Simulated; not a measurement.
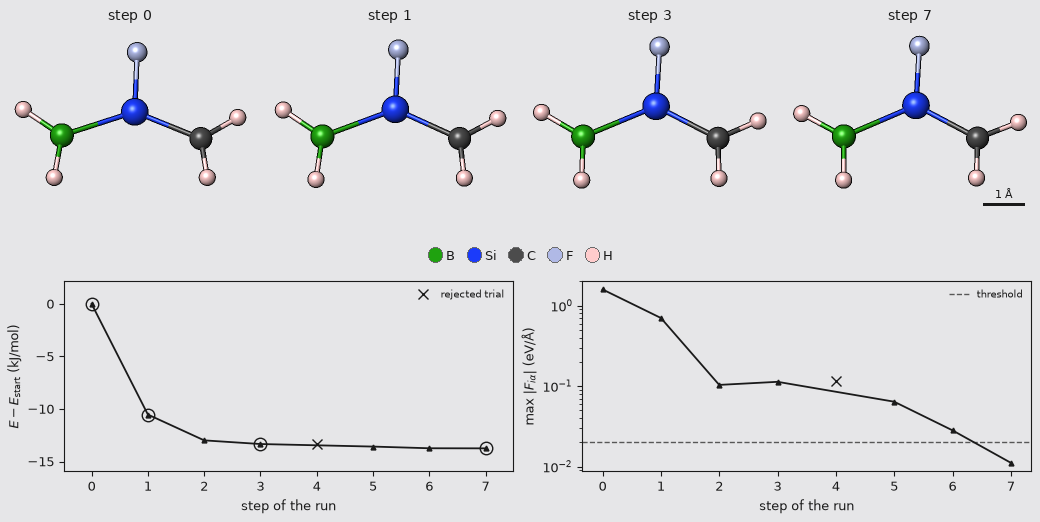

Frames of a relaxation of CH$_{4}$BFSi, marked on the history of the run. Style: ball-and-stick. Shown at a tilt.

The run was meant to prepare an end point of a later path (hydrogen shift) calculation, from a guessed geometry; whether the relaxed structure still is that end point isn't judged here.

Theory: RKS BLYP/6-31G*. (no spin polarisation; force threshold 0.02 eV/Å; at most 50 steps)

Describe the path.

Answer. After 6 accepted moves (7 points after the start) the energy has fallen by 13.7 kJ/mol. Largest force component: 1.6 eV/Å at the start, 0.011 eV/Å at the end. The line search rejected the trial step at point 4 of the run, counted from 0. An H atom moves most after the best rigid fit: 0.26 Å. Largest moves by element: H 0.26 Å, F 0.18 Å, Si 0.18 Å, C 0.08 Å, B 0.06 Å. Some distances before and after: B–Si 1.905 → 1.967 Å, B–H 1.172 → 1.197 Å, C–Si 1.765 → 1.741 Å, C–H 1.076 → 1.095 Å. Bond angles that change, for instance: B–Si–C 135.6° → 123.4°, B–Si–F 112.7° → 119.3°, C–Si–F 111.7° → 117.2°. The run took 14 s on 1 thread of AMD EPYC 7R13 Processor (Zen 3), with other jobs on the host, peak memory 0.17 GiB. From step 0 to 1: F and H atoms move most (0.08 Å), energy −10.5 kJ/mol. From step 1 to 3: an H atom moves most (0.14 Å), energy −2.81 kJ/mol. From step 3 to 7: an H atom moves most (0.06 Å), energy −0.41 kJ/mol.
